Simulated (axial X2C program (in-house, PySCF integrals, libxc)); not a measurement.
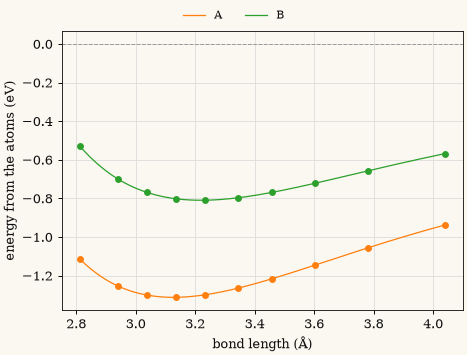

Energy from the atoms of AtBr⁻ without and with spin-orbit coupling, each for the lowest determinant of its search; each curve counts from its own atoms. Two-component run: Diatomic molecule, all-electron two-component X2C with atomic mean field, collinear spin, one determinant with the occupation by ω held, energies from the lowest atomic determinants, closed shells restricted. Computed with an in-house axial X2C program; basis dyall-av2z; with the Gaunt term; method PBE0; charged fragment Br-; Ω = 1/2. The other run uses one-electron spin-free X2C with complex orbitals, without the two-electron relativistic terms, so the difference isn't spin-orbit coupling alone; electrons beyond closed shells σ↑. Splines pass through the computed points, which are marked.

### The curves are spin-free and two-component. Which is which?

A: spin-free (−1.11 eV at 2.81 Å); B: two-component (−0.53 eV at 2.81 Å).

Caveats, for all or some of the runs: functional without a current term on a determinant with orbital currents, of the molecule or an atom.

Run times: of two timed runs behind this (inputs of 2 atoms), the shorter needed 12 s of wall time and the longer 20 s, on one thread of Arm Neoverse N1. The hosts were shared with other jobs.
